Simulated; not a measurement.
## Single-point calculation, with input and output: LaPb$_{3}$

System: LaPb$_{3}$ (Pm-3m, 4 atoms in the cell).
Method: DFT, r2SCAN, plane waves, PAW, no spin polarisation.

The structure was built on a prototype by a generator; it need not be a known phase.

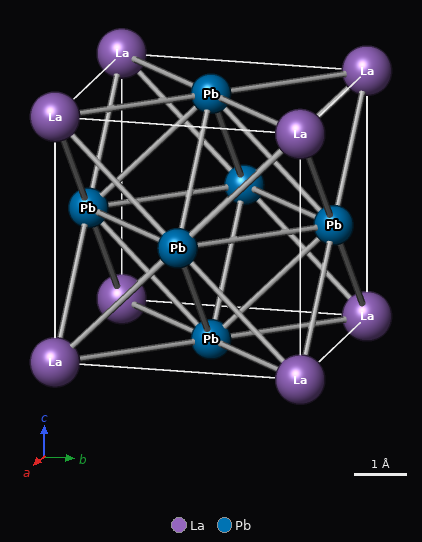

The structure (ball-and-stick view of the cell of the calculation, seen slightly off an axis). An atom can appear more than once, as a periodic image. Near neighbours in the periodic cell (some may lie outside the picture): La has 12 Pb at 3.47 Å; Pb has 4 La at 3.47 Å and 8 Pb at 3.47 Å.

Input
```yaml
crystal:
  lattice:
    - [4.9059984847, 0.0, 0.0]
    - [0.0, 4.9059984847, 0.0]
    - [0.0, 0.0, 4.9059984847]
  atoms:
    - { symbol: La, position: [0.0, 0.0, 0.0] }
    - { symbol: Pb, position: [0.0, 0.5, 0.5] }
    - { symbol: Pb, position: [0.5, 0.5, 0.0] }
    - { symbol: Pb, position: [0.5, 0.0, 0.5] }
basis:
  ecutwfc: "450 eV"
  ecutrho_ratio: 4
kpoints:
  mp_grid: { grid: [8, 8, 8] }
hamiltonian:
  xc: r2scan
scf:
  occupations: { method: methfessel_paxton, width: 0.025 }
  mixing: { preconditioner: resta }
output:
  forces: true
  stress: true
```

Run as:
```bash
dft run input.yaml --threads 4 --pin off --max-ram 9216MiB --backend cpu --events-out ev --progress --plain --runs-dir out
```

Output
```
Warning: basis.ecutwfc = 450 eV is below the records' recommended 500 eV, and the density's cutoff is lower with it unless basis.ecutrho_ratio is high enough to keep the records' density cutoff: compare with a run at a higher cutoff
Warning: basis.ecutrho_ratio = 4 (ecutrho = 1800 eV) is below the records' recommended 2000 eV
Engine: dft, aarch64-unknown-linux-gnu
Pseudopotentials: kind: paw
Pseudopotential: La, paw, valence charge 11, recommended cutoff 500 eV (meta_gga), La.paw
Pseudopotential: Pb, paw, valence charge 14, recommended cutoff 500 eV (meta_gga), Pb.paw
Functional definition: r2SCAN
  parameter k0 = 0.174
  parameter k1 = 0.065
  parameter a1 = 4.9479
  exchange = r2scan_x(k0 = k0, k1 = k1, a1 = a1)
  correlation = r2scan_c
Crystal: 4 atoms, lattice volume = 118.082 Å³
Basis set: ecut = 450 eV, 2553 PW (Γ), exchange–correlation on 144×144×144 points (64 copies of the dense FFT grid, shifted against one another)
Bands: 31, of which v1, the nominal top of the filled ones, is band 27 counted from 1 (26 counted from 0)
Symmetry: 48 space group operations
Space group: Pm-3m (ITA 221), of the structure as read, at distance tolerance 4.9e-5 Å
k-points: 35 of 512
Non-local potential: La, projectors of the file, l = 0: 3, l = 1: 2, l = 2: 2, l = 3: 3
Non-local potential: Pb, projectors of the file, l = 0: 2, l = 1: 2, l = 2: 2, l = 3: 2
PAW form: soft (Blöchl's): semilocal exchange-correlation on the pseudo side does not see the compensation charge
PAW frozen core: La, regenerated for the run's functional (the file was generated under x = pbe(κ = 0.804, μ = 0.2195149727645171), c = pbe(β = 0.06672455060314922))
PAW frozen core: Pb, regenerated for the run's functional (the file was generated under x = pbe(κ = 0.804, μ = 0.2195149727645171), c = pbe(β = 0.06672455060314922))
PAW one-centre angular grid: La, 974 points (default); XC on 160 Gauss nodes
PAW one-centre angular grid: Pb, 590 points (default); XC on 160 Gauss nodes
Initial density: superposition of atomic densities (neutral atoms: chi_scale 0, normalization atom), corrected by the library's trained network
Initial wavefunctions: pseudopotential atomic-orbital guess
Functional: x = r2scan, c = r2scan; τ floored in thin density (d = 2e-4 eV/Å³)
SCF iter   1: F=—  HF=-42029.404398 eV  |F-HF|=—  |Δ(HF+E_count)|=         —  Δρ=9.99e-3  dr2=2.63e-1  dr2_τ=1.35e-2  ethr=1.77e-3  ⟨swp⟩=7.4  Hψ=4807  notcnv=0
preconditioner: resta → Resta (q_TF=auto, 2.387 Å⁻¹)  ε∞=3.5, the Penn estimate 3.453469234664696  [insulator: Δε(μ)=0.057 eV  Ē_g=15.580 eV  σ=0.025 eV  W_gap=0.83  ℏωp=24.4 eV]
SCF iter   2: F=—  HF=-42029.423400 eV  |F-HF|=—  |Δ(HF+E_count)|=   1.90e-2  S|Δr|=    0.00e0  Δρ=3.12e-3  dr2=2.24e-2  dr2_τ=1.98e-3  ethr=4.95e-4  ⟨swp⟩=5.0  Hψ=2497  notcnv=0  defer=18
SCF iter   3: F=—  HF=-42029.423023 eV  |F-HF|=—  |Δ(HF+E_count)|=   3.77e-4  S|Δr|=    0.00e0  Δρ=9.72e-4  dr2=9.63e-4  dr2_τ=5.59e-5  ethr=4.23e-5  ⟨swp⟩=5.8  Hψ=2523  notcnv=0  defer=21
SCF iter   4: F=—  HF=-42029.423899 eV  |F-HF|=—  |Δ(HF+E_count)|=   8.76e-4  S|Δr|=    0.00e0  Δρ=3.63e-4  dr2=3.39e-4  dr2_τ=4.20e-6  ethr=1.82e-6  ⟨swp⟩=3.2  Hψ=2235  notcnv=0  defer=17
SCF iter   5: F=—  HF=-42029.423933 eV  |F-HF|=—  |Δ(HF+E_count)|=   3.35e-5  S|Δr|=    0.00e0  Δρ=1.07e-4  dr2=2.09e-5  dr2_τ=2.87e-7  ethr=6.39e-7  ⟨swp⟩=2.3  Hψ=2169  notcnv=0  defer=17
SCF iter   6: F=—  HF=-42029.423954 eV  |F-HF|=—  |Δ(HF+E_count)|=   2.13e-5  S|Δr|=    0.00e0  Δρ=4.98e-5  dr2=7.22e-6  dr2_τ=6.87e-8  ethr=3.95e-8  ⟨swp⟩=2.2  Hψ=2008  notcnv=0  defer=17
SCF iter   7: F=—  HF=-42029.423954 eV  |F-HF|=—  |Δ(HF+E_count)|=   2.90e-7  S|Δr|=    0.00e0  Δρ=2.01e-5  dr2=1.11e-6  dr2_τ=4.25e-9  ethr=1.36e-8  ⟨swp⟩=2.0  Hψ=1336  notcnv=0  defer=17
SCF iter   8: F=—  HF=-42029.423953 eV  |F-HF|=—  |Δ(HF+E_count)|=   4.65e-8  S|Δr|=    0.00e0  Δρ=6.72e-6  dr2=1.19e-7  dr2_τ=5.18e-10  ethr=2.10e-9  ⟨swp⟩=2.5  Hψ=1778  notcnv=0  defer=17
SCF iter   9: F=-42029.423953 eV  HF=-42029.423953 eV  |F-HF|=1.75e-10  |Δ(HF+E_count)|=   1.33e-8  S|Δr|=    0.00e0  Δρ=8.44e-7  dr2=9.87e-10  dr2_τ=2.94e-11  ethr=1.89e-10  ⟨swp⟩=11.3  Hψ=5524  notcnv=0
SCF 1 converged in 9 iterations: F = -42029.423953 eV  dr2 = 9.87e-10
  greatest PAW one-centre occupation: 0.976 electrons in one spin orbital (limit 2), on the Pb atom at site 3 (counted from 0), in its partial waves of l = 2
SCF converged after 9 iterations
Stability not checked: this state was not tested for a lower state beside it, because cold or Methfessel-Paxton smearing, or corrected tetrahedra, fill the levels in a way that the test cannot read (fill_not_monotonic; see scf.lower_state_search)
Free energy (F): -42029.423953 eV
Harris-Foulkes:  -42029.423953 eV  (|F-HF|=1.75e-10)
Internal energy: -42029.423462 eV  (E = F + TS)
E sigma→0 (E₀):  -42029.423831 eV
Entropy (-TS):   -0.000491 eV (-0.123 meV/atom)
Fermi energy:    12.178218 eV
--- Per-component energies (eV) ---
  E_band       = -125.927823
  E_kinetic    = 1062.887608
  E_local      = -3309.170944  (includes V_loc(G=0)·N_el)
  E_nonlocal   = 1145.919870
  E_hartree    = 1317.372139
  E_xc         = -755.953524
  E_vxc        = -595.609161  (∫ρ·V_xc dr)
  E_paw        = -36745.992520  (= ΣΔE_a)
  E_vpaw       = -1105.119642  (= ΣTr[D̂ρ^β])
  E_aug_tail   = 0.000071  (compensation charges beyond the density's cutoff)
  E_vtau       = 40.420609  (kinetic-family band-sum trace: ∫τ·v_τ [+ j·A + Jᵃ·Aᵃ] dr)
  E_ewald      = -4747.451181
  E_core_change = 2.965020  (= ΣΔE_core)
  E_smearing   = -0.000491  (= −TS)
  E_closure    = 0.000000  (closes the sum)
  Σ components = -42029.423953   (vs F -42029.423953, Δ=0.00e0)
--- Forces (eV/Å), atoms counted from 1 ---
  atom   1  La    -0.00000000     0.00000000    -0.00000000
  atom   2  Pb     0.00000000     0.00000000     0.00000000
  atom   3  Pb    -0.00000000     0.00000000     0.00000000
  atom   4  Pb    -0.00000000    -0.00000000     0.00000000
  max |Σ_I F_I| component: 2.41e-29 eV/Å
--- Stress (GPa, compression-positive) ---
        1.461818       0.000000       0.000000
        0.000000       1.461818       0.000000
        0.000000       0.000000       1.461818
  P = ⅓ Tr σ = 1.4618 GPa (14.618 kbar)
```

Key numbers

- outcome: converged
- space group (tolerance 0.01 Å): Pm-3m (221)
- electrons treated: 53
- free energy: −42029.4240 eV
- Fermi energy: 12.178 eV
- pressure: 1.46 GPa
- largest force (length of the vector): under 0.001 eV/Å
- hardware: 4 threads of Arm Neoverse V1, 112 GiB of memory available, shared host
- wall time: 6.2 s (CPU time 23 s)
- peak memory: 0.66 GiB

Remarks

Settings chosen away from the usual ones: scf.occupations.method = "methfessel_paxton", scf.occupations.width = 0.025, scf.mixing.preconditioner = "resta", basis.ecutwfc = "450 eV". Warnings of the run: the cutoff is below the recommended one. Spin–orbit coupling is left out, which matters for Pb.
